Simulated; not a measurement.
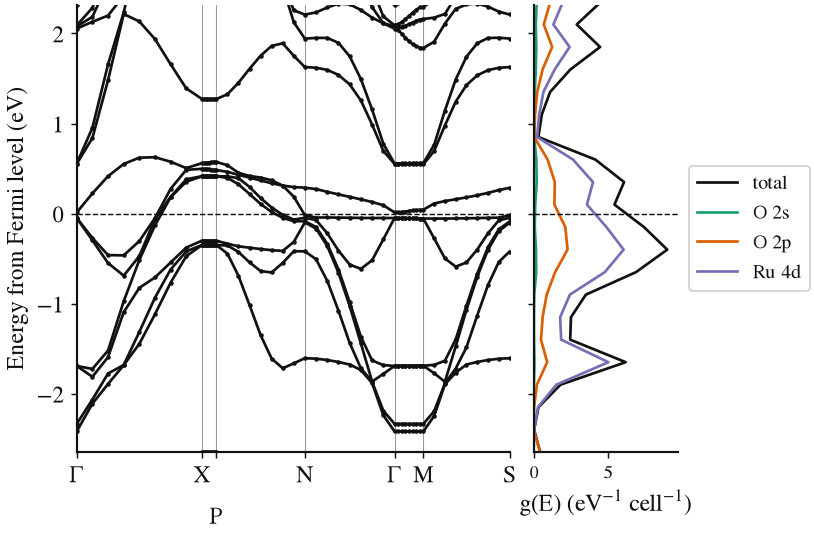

Band structure and density of states. Energies are counted from the Fermi level. The path runs straight from each named point to the next. The partial curves are projected on Löwdin-orthogonalised atomic shells.

System: Sr₃Ru₂Cl₂O₅, space group I4/mmm (No. 139), 12 atoms in the cell.

Method: DFT with PBEsol, PAW plane waves, no spin polarisation, 9×9×3 k mesh, 420 eV cutoff, Fermi-Dirac smearing of 0.1 eV.

> Is there a gap at the Fermi level?

A metal: bands cross the Fermi level along this path.

> Which levels at P lie nearest to the Fermi level?

At P the nearest levels lie 0.30 eV below and 0.41 eV above the Fermi level.

> What is the density of states at the Fermi level?

The density of states at the Fermi level is about 6.5 per eV and cell (mean within 0.25 eV), or 0.54 per atom.

> Which states dominate at the Fermi level?

By projected weight, the states within 0.3 eV of the Fermi level are Ru 4d (70 %) and O 2p (30 %).

> By band count a gap could open at this filling. What closes it?

The last band that the electron count would fill rises to 0.41 eV above the Fermi level at X, leaving holes there, and the next band dips to 0.46 eV below it between Γ and X, holding electrons: an overlap of 0.88 eV.

The structure was built from a prototype or by substitution, so it need not be a known phase. The atoms aren't at rest in this cell (largest force 1.3 eV/Å), so the relaxed material can differ.

The run behind this (12 atoms in its input) needed 3.1 min on one thread (processor not recorded). The program was a development build.
